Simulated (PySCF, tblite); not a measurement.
# C₆H₁₃ClGeO: geometry, infrared bands and NMR shifts

Wanted: the infrared bands and NMR shifts of C₆H₁₃ClGeO (`[CH3][Ge@@H]1[CH2]COC[C@H](Cl)[CH2]1`), by calculation.

Programs: tblite 0.8.0 and PySCF 2.14.0, with density-fitted response routines of our own. Each step states its level of theory. These are calculated values for one molecule in the gas phase, unless marked as measured. Atoms count from 0, in the outputs and in this text.

### Step 1. Starting geometry

22 atoms, charge 0, multiplicity 1; geometry from: force field or distance geometry start.

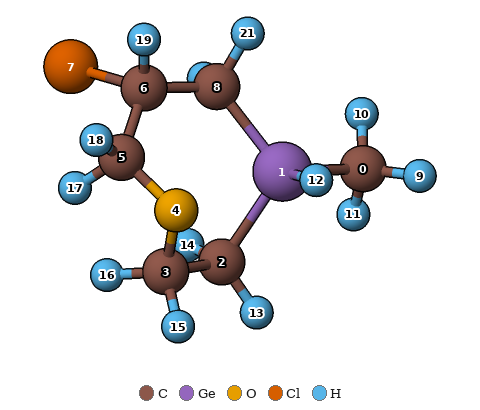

The starting geometry (carbon brown, germanium purple, oxygen amber, chlorine orange, hydrogen blue), atoms numbered.

### Step 2. Optimising the geometry with GFN2-xTB

Job settings and geometry (Å):

```
{"job": {"kind": "relax", "xc": "GFN2-xTB", "basis": "xTB"}, "charge": 0, "multiplicity": 1}
C      2.913100     0.575400    -0.012000
Ge     1.078600     0.212900     0.496800
C      0.599800    -1.488400    -0.350000
C     -0.754800    -1.889200     0.200400
O     -1.176000    -0.862800     1.059000
C     -2.039400    -0.066800     0.344900
C     -1.567100     1.252600    -0.118500
Cl    -2.225400     1.513200    -1.752500
C     -0.118500     1.524200    -0.176200
H      3.599200     0.567800     0.851500
H      2.974200     1.562400    -0.499600
H      3.233400    -0.191700    -0.732900
H      0.957500     0.046300     2.062500
H      1.369200    -2.261300    -0.219600
H      0.435300    -1.217900    -1.430000
H     -0.639400    -2.848800     0.765800
H     -1.477800    -2.077900    -0.608700
H     -2.420900    -0.682100    -0.506400
H     -2.928100     0.094900     1.013500
H     -2.045900     2.038300     0.524000
H      0.153900     1.709800    -1.242700
H      0.068800     2.508300     0.329900
```

Command:

```bash
OMP_NUM_THREADS=1 python probes_run.py task.json out
```

This one command runs all jobs of the session in turn.

What it wrote:

```text
step      E/eV     max force
  0    -815.42915    2.891
  1    -815.79906    1.213
  2    -815.89836    0.650
  3    -815.96681    0.558
  4    -816.02740    0.751
  5    -816.07895    0.554
  6    -816.11150    0.394
  7    -816.13280    0.260
  8    -816.14597    0.269
  9    -816.15691    0.271
 10    -816.16783    0.217
 11    -816.17685    0.254
 12    -816.18310    0.210
 13    -816.18713    0.137
 14    -816.19002    0.125
 15    -816.19252    0.114
 16    -816.19460    0.119
 17    -816.19624    0.097
 18    -816.19760    0.082
 19    -816.19892    0.089
 20    -816.20046    0.109
 21    -816.20231    0.105
 22    -816.20436    0.109
 23    -816.20671    0.128
 24    -816.20984    0.136
 25    -816.21452    0.203
 26    -816.22157    0.248
 27    -816.23063    0.277
 28    -816.24087    0.321
 29    -816.25322    0.269
 30    -816.26774    0.339
 31    -816.28671    0.407
 32    -816.30601    0.387
 33    -816.32325    0.302
 34    -816.31759    0.565
 35    -816.34436    0.291
 36    -816.35282    0.220
 37    -816.37913    0.313
 38    -816.38668    0.284
 39    -816.40079    0.226
 40    -816.41000    0.277
 41    -816.42439    0.425
 42    -816.43793    0.430
 43    -816.45038    0.286
 44    -816.45685    0.192
 45    -816.46472    0.236
 46    -816.47427    0.279
 47    -816.48688    0.296
 48    -816.49619    0.222
 49    -816.50385    0.213
 50    -816.50995    0.193
 51    -816.51601    0.169
 52    -816.52088    0.134
 53    -816.52496    0.118
 54    -816.52810    0.115
 55    -816.53128    0.109
 56    -816.53472    0.142
 57    -816.53814    0.151
 58    -816.54115    0.116
 59    -816.54386    0.122
 60    -816.54647    0.102
 61    -816.54868    0.100
 62    -816.55018    0.092
 63    -816.55126    0.080
 64    -816.55232    0.081
 65    -816.55341    0.080
 66    -816.55433    0.081
 67    -816.55504    0.083
 68    -816.55574    0.064
 69    -816.55664    0.085
 70    -816.55760    0.078
 71    -816.55831    0.057
 72    -816.55875    0.051
 73    -816.55912    0.050
 74    -816.55958    0.069
 75    -816.56009    0.063
 76    -816.56051    0.040
 77    -816.56083    0.045
 78    -816.56113    0.046
 79    -816.56149    0.042
 80    -816.56191    0.045
 81    -816.56229    0.040
 82    -816.56258    0.042
 83    -816.56283    0.037
 84    -816.56314    0.044
 85    -816.56357    0.054
 86    -816.56408    0.055
 87    -816.56456    0.049
 88    -816.56500    0.050
 89    -816.56547    0.052
 90    -816.56612    0.060
 91    -816.56691    0.074
 92    -816.56766    0.072
 93    -816.56819    0.058
 94    -816.56875    0.059
 95    -816.56927    0.058
 96    -816.56994    0.056
 97    -816.57033    0.048
 98    -816.57079    0.041
 99    -816.57130    0.045
100    -816.57204    0.063
101    -816.57281    0.065
102    -816.57352    0.058
103    -816.57286    0.167
104    -816.57462    0.051
105    -816.57519    0.050
106    -816.57723    0.069
107    -816.57779    0.051
108    -816.57848    0.051
109    -816.57923    0.045
110    -816.57963    0.049
111    -816.58028    0.043
112    -816.58068    0.044
113    -816.58097    0.039
114    -816.58121    0.034
115    -816.58143    0.033
116    -816.58157    0.029
117    -816.58167    0.024
118    -816.58175    0.022
119    -816.58188    0.019
120    -816.58200    0.023
121    -816.58208    0.022
122    -816.58218    0.019
123    -816.58234    0.025
124    -816.58259    0.034
125    -816.58287    0.043
126    -816.58302    0.049
127    -816.58324    0.038
128    -816.58337    0.035
129    -816.58378    0.030
130    -816.58394    0.034
131    -816.58421    0.034
132    -816.58451    0.035
133    -816.58476    0.031
134    -816.58498    0.054
135    -816.58514    0.028
136    -816.58529    0.037
137    -816.58544    0.026
138    -816.58554    0.028
139    -816.58565    0.030
140    -816.58575    0.032
141    -816.58589    0.028
142    -816.58605    0.026
143    -816.58618    0.029
144    -816.58627    0.020
145    -816.58634    0.014
146    -816.58639    0.013
147    -816.58643    0.016
148    -816.58646    0.017
149    -816.58649    0.012
150    -816.58651    0.007
```

Hardware: 1 thread of Arm Neoverse V1, shared host.

Step by step: (not every step is listed)

| step | energy from step 0 (eV) | largest force (eV/Å) |
| --- | --- | --- |
| 0 | 0.0000 | 2.8910 |
| 1 | -0.3699 | 1.2132 |
| 2 | -0.4692 | 0.6505 |
| 3 | -0.5377 | 0.5578 |
| 4 | -0.5982 | 0.7510 |
| 5 | -0.6498 | 0.5538 |
| 6 | -0.6823 | 0.3941 |
| 7 | -0.7036 | 0.2604 |
| 8 | -0.7168 | 0.2688 |
| 21 | -0.7732 | 0.1054 |
| 34 | -0.8884 | 0.5650 |
| 47 | -1.0577 | 0.2958 |
| 60 | -1.1173 | 0.1021 |
| 73 | -1.1300 | 0.0504 |
| 86 | -1.1349 | 0.0553 |
| 99 | -1.1421 | 0.0448 |
| 112 | -1.1515 | 0.0435 |
| 125 | -1.1537 | 0.0433 |
| 138 | -1.1564 | 0.0280 |
| 145 | -1.1572 | 0.0145 |
| 146 | -1.1572 | 0.0135 |
| 147 | -1.1573 | 0.0158 |
| 148 | -1.1573 | 0.0166 |
| 149 | -1.1573 | 0.0120 |
| 150 | -1.1574 | 0.0068 |

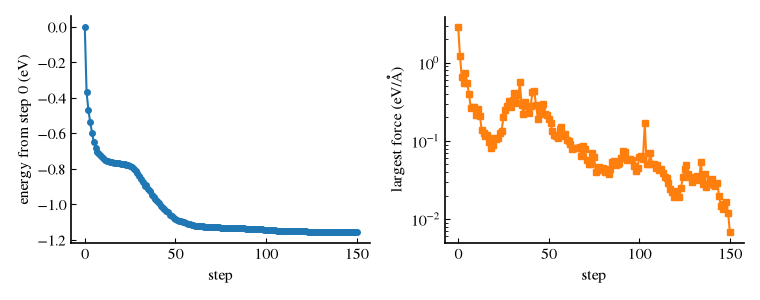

Energy and force, step by step.

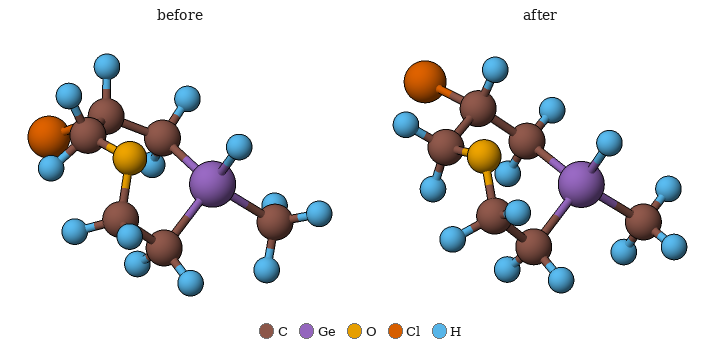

The geometry before (left) and after (right).

Close pairs (by a distance rule), those that changed most:

| bond | before (Å) | after (Å) | change (Å) |
| --- | --- | --- | --- |
| Ge1–C8 | 1.899 | 1.999 | +0.100 |
| Ge1–H12 | 1.579 | 1.510 | -0.069 |
| C5–C6 | 1.476 | 1.526 | +0.050 |
| C0–Ge1 | 1.938 | 1.984 | +0.046 |
| Ge1–C2 | 1.960 | 1.999 | +0.040 |
| O4–C5 | 1.374 | 1.411 | +0.037 |
| C2–H14 | 1.125 | 1.092 | -0.034 |
| C6–C8 | 1.475 | 1.508 | +0.033 |

The end geometry stands in the next job.

### Step 3. Infrared spectrum with GFN2-xTB

Job settings and geometry (Å):

```
{"job": {"kind": "ir", "xc": "GFN2-xTB", "basis": "xTB"}, "charge": 0, "multiplicity": 1}
C      2.921411     0.637793    -0.074635
Ge     1.074056     0.199492     0.499356
C      0.560466    -1.601469    -0.200673
C     -0.748824    -1.997890     0.472350
O     -1.470275    -0.857001     0.896822
C     -2.065027    -0.085780    -0.124806
C     -1.593183     1.355835     0.041468
Cl    -2.634346     2.410611    -0.967461
C     -0.146675     1.540222    -0.341450
H      3.635866    -0.068989     0.335857
H      3.204689     1.632025     0.255508
H      3.002084     0.606923    -1.157366
H      0.985923     0.240111     2.006262
H      1.323407    -2.356182    -0.021956
H      0.438017    -1.522172    -1.282497
H     -0.542422    -2.535405     1.399653
H     -1.372896    -2.631874    -0.171100
H     -1.793746    -0.452839    -1.118817
H     -3.156655    -0.137450    -0.017487
H     -1.764615     1.654845     1.077498
H     -0.042907     1.439159    -1.424723
H      0.175240     2.549420    -0.082652
```

What it wrote:

```text
mode    cm-1     km/mol
  1      85.8      1.31
  2      93.6      1.35
  3     113.1      0.22
  4     124.9      1.41
  5     139.0      0.79
  6     165.4     12.88
  7     196.6      6.91
  8     210.2      5.73
  9     232.4      2.92
 10     350.8      6.77
 11     372.2      2.34
 12     408.8      5.40
 13     468.0      7.43
 14     563.2     30.37
 15     575.2     60.72
 16     598.4     89.17
 17     621.1     25.38
 18     654.1     23.68
 19     718.3     26.78
 20     763.7     22.60
 21     779.4    107.69
 22     787.3     78.55
 23     806.9    113.76
 24     896.2     14.28
 25     913.2     11.97
 26     965.3     26.77
 27     997.2      9.96
 28    1038.1     28.36
 29    1090.4     81.27
 30    1123.4     26.75
 31    1148.8     16.67
 32    1158.4     19.22
 33    1173.5     10.10
 34    1206.8     16.86
 35    1220.8     36.54
 36    1243.5      0.67
 37    1257.5      3.78
 38    1306.2     14.06
 39    1320.8      9.77
 40    1328.2      5.37
 41    1333.5      1.33
 42    1456.5      0.46
 43    1457.6      0.48
 44    1461.9      0.88
 45    1466.3      0.53
 46    1469.9      0.22
 47    1476.9      2.21
 48    1946.1    357.11
 49    2887.0     70.85
 50    2900.9     46.60
 51    2944.1      9.34
 52    2944.8      5.29
 53    2954.3     24.95
 54    2961.7     52.59
 55    2976.8     20.10
 56    2979.7     38.15
 57    3000.0     33.00
 58    3023.7     27.11
 59    3031.5     25.24
 60    3035.4     22.31
```

Which atoms move in the most intense modes:

| cm⁻¹ | km/mol | atoms |
| --- | --- | --- |
| 575 | 60.7 | C0 33 %, H12 26 %, Ge1 13 % |
| 598 | 89.2 | H12 25 %, C8 24 %, Ge1 10 % |
| 779 | 107.7 | H9 27 %, H10 26 %, C0 13 %, C6 11 % |
| 787 | 78.5 | H20 19 %, C6 19 %, C8 17 %, H21 15 % |
| 807 | 113.8 | H11 35 %, H12 22 %, C0 16 %, H10 13 % |
| 1090 | 81.3 | O4 27 %, C3 25 %, C5 12 % |
| 1946 | 357.1 | H12 99 % |
| 2887 | 70.8 | H16 92 % |

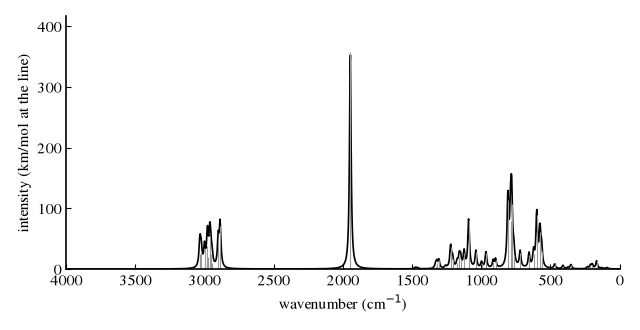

The infrared spectrum from these modes, unscaled. Lines are broadened to a width of 14 cm⁻¹ (Lorentzian).

### Step 4. Shielding tensors: PBE0/pcSseg-1

Same as in step 3 but for these lines:

```diff
@@ -1,2 +1,2 @@
-{"job": {"kind": "ir", "xc": "GFN2-xTB", "basis": "xTB"}, "charge": 0, "multiplicity": 1}
+{"job": {"kind": "nmr", "xc": "PBE0", "basis": "pcSseg-1"}, "charge": 0, "multiplicity": 1}
 C      2.921411     0.637793    -0.074635
```

Level: GIAO PBE0/pcSseg-1 NMR shielding, non-relativistic, gas phase.

What it wrote:

```text
coarse grid: 82128 points
cycle   1  E = -2847.7102943031  dE =  2.845e-01  |g| = 1.057e+00  |ddm| = 4.228e+00
cycle   2  E = -2847.6331786090  dE =  7.712e-02  |g| = 1.212e+00  |ddm| = 1.526e+00
cycle   3  E = -2847.8343859463  dE = -2.012e-01  |g| = 1.669e-01  |ddm| = 1.022e+00
cycle   4  E = -2847.8384503026  dE = -4.064e-03  |g| = 7.105e-02  |ddm| = 1.698e-01
cycle   5  E = -2847.8392294439  dE = -7.791e-04  |g| = 8.970e-03  |ddm| = 6.004e-02
cycle   6  E = -2847.8392459422  dE = -1.650e-05  |g| = 2.153e-03  |ddm| = 1.200e-02
cycle   7  E = -2847.8392468706  dE = -9.285e-07  |g| = 7.664e-04  |ddm| = 2.871e-03
final grid: 173080 points
cycle   8  E = -2847.8392323202  dE =  7.408e-08  |g| = 1.131e-03  |ddm| = 2.981e-03
cycle   9  E = -2847.8392319292  dE =  3.910e-07  |g| = 1.682e-03  |ddm| = 2.903e-03
cycle  10  E = -2847.8392326438  dE = -7.146e-07  |g| = 6.861e-05  |ddm| = 1.736e-03
cycle  11  E = -2847.8392326448  dE = -1.055e-09  |g| = 1.202e-05  |ddm| = 6.226e-05
cycle  12  E = -2847.8392326449  dE = -1.728e-11  |g| = 4.398e-06  |ddm| = 1.393e-05
converged SCF energy = -2847.8392326449

GIAO shielding tensors (ppm)
atom      isotropic    diamagn.    paramagn.     s11        s22        s33       span
  0 C      190.343     250.014     -59.670    184.121    190.531    196.378     12.257
  1 Ge    1410.860    2755.547   -1344.686   1346.667   1441.294   1444.620     97.954
  2 C      164.195     254.433     -90.238    127.716    174.043    190.825     63.110
  3 C      117.729     242.239    -124.511     88.549    100.230    164.408     75.859
  4 O      263.899     399.793    -135.893    222.016    268.256    301.426     79.410
  5 C      107.580     245.570    -137.990     70.921     98.845    152.974     82.054
  6 C      124.723     244.348    -119.626     91.757    120.641    161.770     70.012
  7 Cl     778.333    1145.497    -367.164    567.539    699.614   1067.845    500.306
  8 C      157.273     251.630     -94.357    139.530    151.437    180.852     41.321
  9 H       31.578      29.121       2.458     25.878     28.345     40.512     14.633
 10 H       31.569      29.276       2.293     25.950     28.666     40.092     14.142
 11 H       31.595      30.525       1.070     26.339     29.428     39.019     12.680
 12 H       27.138      30.596      -3.458     20.376     23.068     37.970     17.594
 13 H       30.397      31.683      -1.286     24.827     28.489     37.873     13.046
 14 H       29.996      32.998      -3.002     26.694     28.173     35.121      8.427
 15 H       27.857      29.168      -1.312     22.233     26.786     34.551     12.319
 16 H       27.903      28.562      -0.659     22.390     27.142     34.177     11.787
 17 H       28.716      30.968      -2.252     25.169     28.777     32.204      7.035
 18 H       27.515      28.870      -1.355     21.213     28.997     32.335     11.122
 19 H       27.864      29.772      -1.908     22.631     29.565     31.396      8.765
 20 H       30.752      32.002      -1.250     25.920     31.569     34.767      8.846
 21 H       30.046      31.361      -1.316     24.050     30.516     35.571     11.521
```

Wall time 85 s (1 thread of Arm Neoverse V1, shared host); peak memory 1.2 GiB.

Shifts follow as δ = σ(reference) − σ, with reference shieldings (ppm) from runs at the same level and on the same kind of geometry: ¹H TMS 31.72, ¹³C TMS 186.9, ¹⁷O H2O 336.1, ⁷³Ge GeMe4 1331, ³⁵Cl HCl 950. The references are single molecules in the gas phase, so shifts against H2O, NH3, PH3, H3PO4 or CFCl3 are not on the usual liquid scales and can be off by tens of ppm. Atoms listed in one row are averaged.

| atoms | environment | σ (ppm) | δ (ppm) |
| --- | --- | --- | --- |
| C5 | sp3 CH2 bonded to O | 107.6 | 79.3 |
| C3 | sp3 CH2 bonded to O | 117.7 | 69.2 |
| C6 | sp3 CH bonded to Cl | 124.7 | 62.2 |
| C8 | sp3 CH2 bonded to Ge | 157.3 | 29.7 |
| C2 | sp3 CH2 bonded to Ge | 164.2 | 22.7 |
| C0 | methyl carbon bonded to Ge | 190.3 | -3.4 |
| H12 | hydrogen on a germanium bonded to 3 C, in a 7-membered ring | 27.14 | 4.58 |
| H18 | hydrogen on an sp3 CH2 bonded to O | 27.52 | 4.20 |
| H15 | hydrogen on an sp3 CH2 bonded to O | 27.86 | 3.86 |
| H19 | hydrogen on an sp3 CH bonded to Cl | 27.86 | 3.85 |
| H16 | hydrogen on an sp3 CH2 bonded to O | 27.90 | 3.81 |
| H17 | hydrogen on an sp3 CH2 bonded to O | 28.72 | 3.00 |
| H14 | hydrogen on an sp3 CH2 bonded to Ge | 30.00 | 1.72 |
| H21 | hydrogen on an sp3 CH2 bonded to Ge | 30.05 | 1.67 |
| H13 | hydrogen on an sp3 CH2 bonded to Ge | 30.40 | 1.32 |
| H20 | hydrogen on an sp3 CH2 bonded to Ge | 30.75 | 0.96 |
| H9, H10, H11 | hydrogen on a methyl carbon bonded to Ge | 31.58 | 0.14 |
| Ge1 | germanium bonded to 3 C, H, in a 7-membered ring | 1411 | -80 |
| O4 | ether oxygen | 263.9 | 72.2 |
| Cl7 | chlorine bonded to C | 778 | 171 |

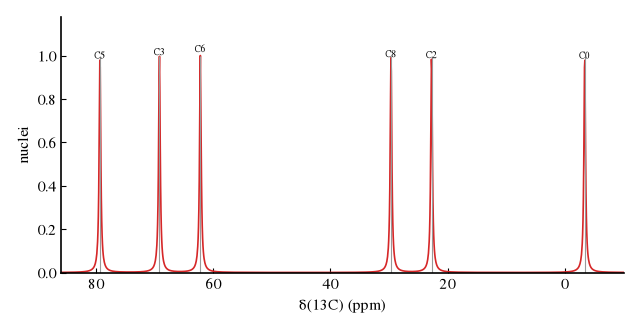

¹³C lines at the computed shifts, without couplings. Lines are broadened to a width of 0.33 ppm (Lorentzian).

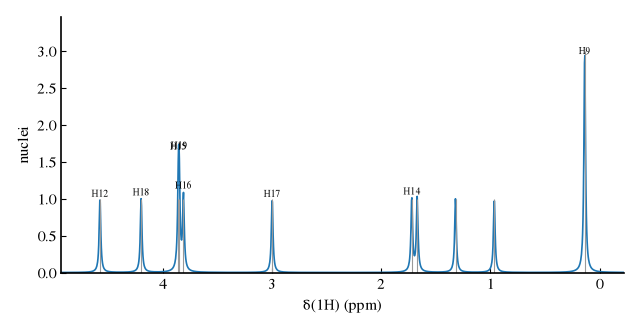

¹H lines at the computed shifts, without couplings. Lines are broadened to a width of 0.02 ppm (Lorentzian).

Charges from the same density, by scheme (e):

| atoms | Mulliken | IAO | Hirshfeld | ESP fit |
| --- | --- | --- | --- | --- |
| C0 | -0.54 | -0.68 | -0.21 | -0.84 |
| Ge1 | 0.55 | 0.78 | 0.37 | 0.73 |
| C2 | -0.53 | -0.53 | -0.16 | -0.34 |
| C3 | 0.09 | -0.05 | 0.00 | -0.04 |
| O4 | -0.53 | -0.40 | -0.13 | -0.33 |
| C5 | 0.14 | -0.06 | -0.01 | -0.02 |
| C6 | -0.27 | -0.08 | 0.00 | -0.25 |
| Cl7 | -0.13 | -0.13 | -0.08 | -0.15 |
| C8 | -0.41 | -0.50 | -0.16 | -0.45 |

Mulliken charges:

C0 -0.54; Ge1 0.55; C2 -0.53; C3 0.09; O4 -0.53; C5 0.14; C6 -0.27; Cl7 -0.13; C8 -0.41; H9 0.13; H10 0.13; H11 0.13; H12 0.01; H13 0.14; H14 0.14; H15 0.13; H16 0.11; H17 0.11; H18 0.14; H19 0.17; H20 0.14; H21 0.15

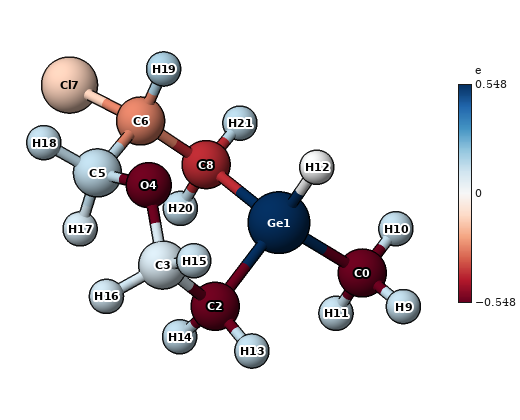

Mulliken charges, as colours on the atoms.

Mayer bond orders: C0–Ge1 1.02, Ge1–C2 0.92, C2–C3 1.01, C3–O4 0.90, O4–C5 0.90, C5–C6 0.97, C6–Cl7 1.00, C6–C8 0.99, C8–Ge1 0.91.

Ring of atoms Ge1, C2, C3, O4, C5, C6, C8: NICS(0) -4.5, NICS(1) -3.9, NICS(1)zz 3.0 ppm (means of both faces; NICS(1) differs between them: -5.6 and -2.2).

### Step 5. Results

| quantity | value |
| --- | --- |
| strongest single infrared mode (GFN2-xTB) | 1946 cm⁻¹, 357 km/mol |
| zero-point energy (GFN2-xTB) | 110.0 kcal/mol |
| ¹³C shifts against TMS (PBE0/pcSseg-1) | 79.3, 69.2, 62.2, 29.7, 22.7, -3.4 ppm |
| ¹H shifts against TMS (PBE0/pcSseg-1, means over atoms taken as alike) | 4.58, 4.20, 3.86, 3.85, 3.81, 3.00, 1.72, 1.67, 1.32, 0.96, 0.14 ppm |
| ⁷³Ge shifts against GeMe4 (PBE0/pcSseg-1) | -80 ppm |
| ¹⁷O shifts against H2O (PBE0/pcSseg-1) | 72.2 ppm |
| ³⁵Cl shifts against HCl (PBE0/pcSseg-1) | 171 ppm |

In words: Relaxing lowered the energy by 1.157 eV in 150 steps; the close pair that moved most is Ge1–C8, from 1.899 to 1.999 Å. No mode is imaginary among the 60: a minimum at this level. The strongest single mode, at 1946 cm⁻¹, moves mainly H12. Unscaled tight-binding wavenumbers are off by several per cent, some by more. Its intensities can rank the bands wrongly. At PBE0/pcSseg-1: The largest span, 500 ppm, is at Cl7, where the paramagnetic term is -367 ppm. Spin-orbit coupling is left out, which matters for shieldings and couplings at and beside the heavy atoms.
